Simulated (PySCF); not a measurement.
**C2H10BNSi: NMR shielding calculation**

- system: C2H10BNSi, SMILES CB(C)[SiH2]N
- method: GIAO wB97X/pcseg-1 NMR shielding, non-relativistic, gas phase (PySCF 2.14.0)

The geometry comes from this level: GFN2-xTB. Figures and captions count atoms from 1; the log counts them from 0 in places.

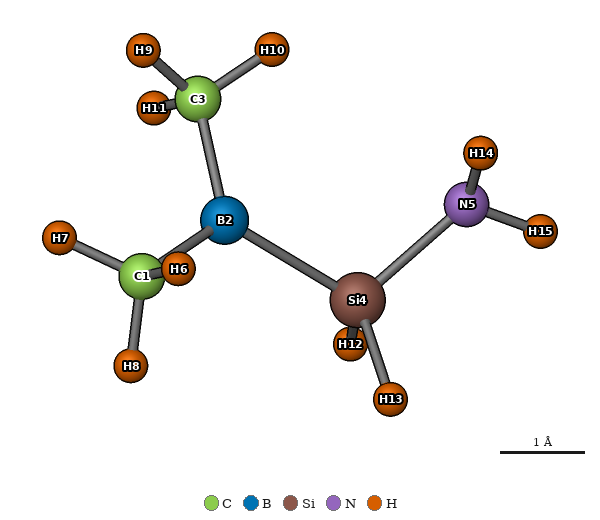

The structure (ball-and-stick view, seen at a tilt; atoms are numbered from 1 in the order of the input).

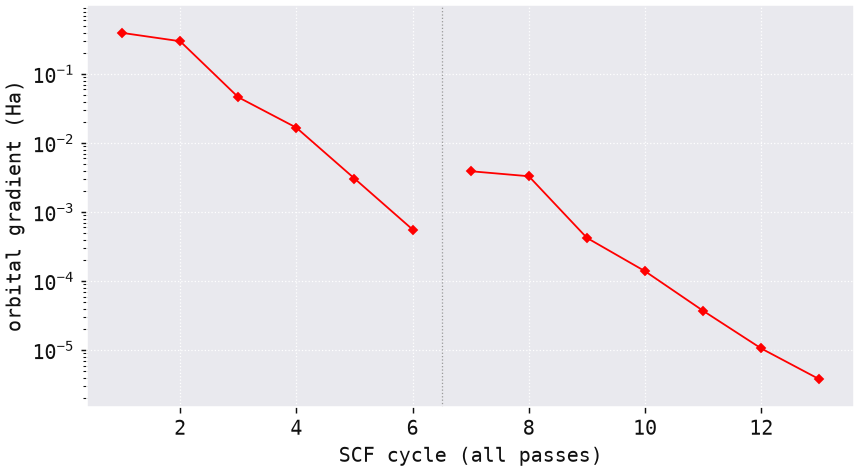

Convergence of the self-consistent field: orbital gradient against the SCF cycle. The dotted line marks the change from a coarse to the final integration grid. The first 6 cycles use a coarse grid, the final grid takes over at cycle 7, and the field converges after 13 cycles in all.

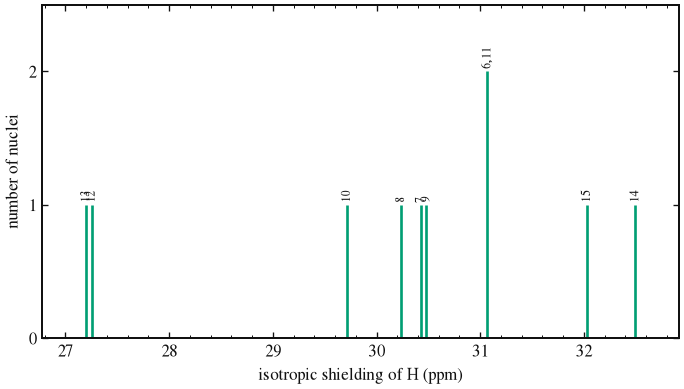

Isotropic shieldings of the hydrogen nuclei in this fixed geometry, labelled by atom number; shielding grows to the right, so chemical shift grows to the left. The least shielded is H13 (27.2 ppm), the most shielded H14 (32.5 ppm).

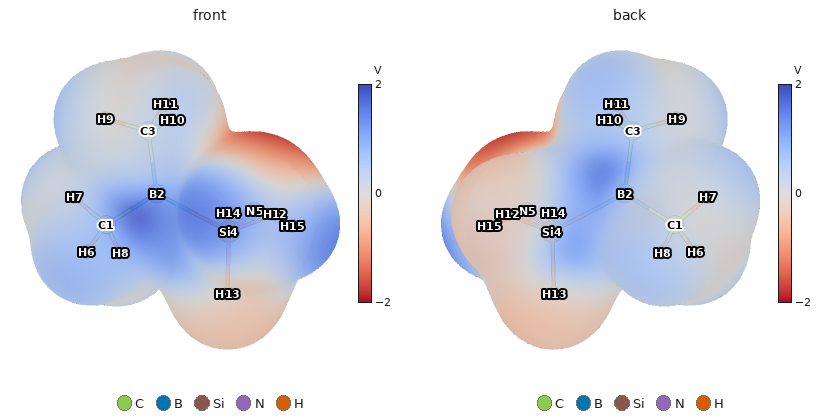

The molecular electrostatic potential painted on the density surface at 0.002 e/bohr³, seen at a tilt and from behind; the colour scale runs from red (negative) to blue (positive). Its dipole moment is 1.14 D.

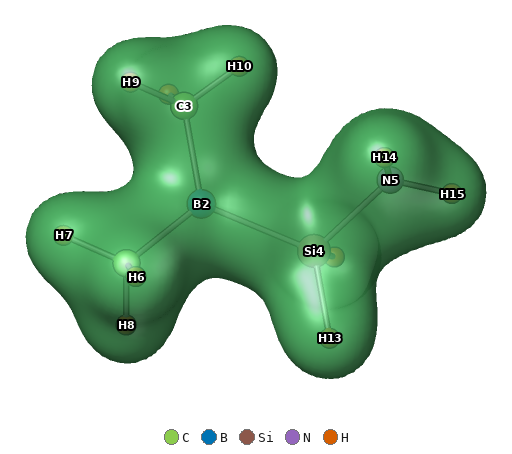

Isosurface of the total electron density at 0.2 e/Å³ (green), seen face on. At this value the surface is in one piece. On the grid the lowest density along these lines, outside the cores, is 1.3 e/Å³ (C–B, 1.57 Å), 0.87 e/Å³ (Si–N, 1.74 Å), 0.8 e/Å³ (Si–B, 1.97 Å) and 2.2 e/Å³ (N–H, 1.01 Å).

The input and output of the run follow.

**The input**
```
{"job": {"kind": "nmr", "xc": "wB97X", "basis": "pcseg-1", "pop": false}, "charge": 0, "multiplicity": 1}
C     -1.677614     0.684595     0.974506
B     -0.568877    -0.060483     0.139049
C     -1.004082    -0.882057    -1.130721
Si     1.320472     0.004602     0.677344
N      2.286581     0.127104    -0.761870
H     -1.653504     1.740782     0.696100
H     -2.694409     0.339784     0.790657
H     -1.498376     0.662148     2.048547
H     -1.957761    -0.580941    -1.562855
H     -0.256150    -0.896764    -1.921424
H     -1.122572    -1.921820    -0.816486
H      1.845671    -1.222437     1.306929
H      1.661577     1.072133     1.654176
H      2.025644     0.811598    -1.453885
H      3.288986     0.129745    -0.661979
```

The first line tells a small driver script what to run in PySCF; the rest is the geometry in Å.

Run as:
```bash
OMP_NUM_THREADS=1 python <driver script> task.json out
```

**Output**
```
coarse grid: 12144 points
cycle   1  E = -451.1765574590  dE =  3.495e-01  |g| = 3.957e-01  |ddm| = 3.481e+00
cycle   2  E = -451.2006164675  dE = -2.406e-02  |g| = 2.993e-01  |ddm| = 6.491e-01
cycle   3  E = -451.2199877731  dE = -1.937e-02  |g| = 4.627e-02  |ddm| = 2.667e-01
cycle   4  E = -451.2206011538  dE = -6.134e-04  |g| = 1.675e-02  |ddm| = 8.180e-02
cycle   5  E = -451.2206817666  dE = -8.061e-05  |g| = 3.073e-03  |ddm| = 2.200e-02
cycle   6  E = -451.2206857564  dE = -3.990e-06  |g| = 5.608e-04  |ddm| = 7.003e-03
final grid: 110264 points
cycle   7  E = -451.2490555415  dE = -6.258e-05  |g| = 3.918e-03  |ddm| = 2.553e-02
cycle   8  E = -451.2490580089  dE = -2.467e-06  |g| = 3.314e-03  |ddm| = 7.418e-03
cycle   9  E = -451.2490602934  dE = -2.285e-06  |g| = 4.241e-04  |ddm| = 2.744e-03
cycle  10  E = -451.2490603827  dE = -8.930e-08  |g| = 1.394e-04  |ddm| = 1.184e-03
cycle  11  E = -451.2490603901  dE = -7.383e-09  |g| = 3.721e-05  |ddm| = 2.169e-04
cycle  12  E = -451.2490603916  dE = -1.448e-09  |g| = 1.060e-05  |ddm| = 1.617e-04
cycle  13  E = -451.2490603917  dE = -1.220e-10  |g| = 3.794e-06  |ddm| = 3.734e-05
converged SCF energy = -451.2490603917

GIAO shielding tensors (ppm)
atom      isotropic    diamagn.    paramagn.     s11        s22        s33       span
  0 C      176.792     251.966     -75.174    150.798    184.830    194.749     43.951
  1 B        3.524     191.718    -188.194    -72.849    -55.043    138.465    211.314
  2 C      178.289     252.216     -73.927    152.006    188.122    194.739     42.733
  3 Si     412.211     881.598    -469.387    347.478    406.404    482.751    135.274
  4 N      273.577     314.529     -40.952    248.255    266.107    306.369     58.114
  5 H       31.064      30.517       0.548     27.176     29.669     36.348      9.172
  6 H       30.428      30.756      -0.327     26.877     29.674     34.734      7.856
  7 H       30.236      30.742      -0.506     26.395     29.527     34.787      8.393
  8 H       30.480      31.164      -0.684     27.028     29.490     34.921      7.893
  9 H       29.714      31.738      -2.024     25.336     29.871     33.933      8.596
 10 H       31.069      30.235       0.834     26.649     29.679     36.880     10.230
 11 H       27.252      30.026      -2.774     24.044     26.199     31.512      7.467
 12 H       27.199      30.123      -2.924     23.373     26.021     32.203      8.831
 13 H       32.496      32.104       0.392     25.427     29.192     42.867     17.441
 14 H       32.027      29.402       2.625     24.190     27.749     44.141     19.951
```

**Summary**

```tsv
quantity	value
outcome	converged
total energy	−451.249060 hartree
HOMO	−9.40 eV
LUMO	0.73 eV
dipole moment	1.14 D
isotropic shielding, C	176.8 to 178.3 ppm
isotropic shielding, B	3.5 ppm
isotropic shielding, Si	412.2 ppm
isotropic shielding, N	273.6 ppm
isotropic shielding, H	27.2 to 32.5 ppm
hardware	1 CPU thread, shared host
wall time	17 s
peak memory	0.66 GiB
```

**Remarks**

Settings chosen away from the usual ones: wB97X/pcseg-1.

Hardware: one thread of Arm Neoverse V1. The machine was shared with other jobs.
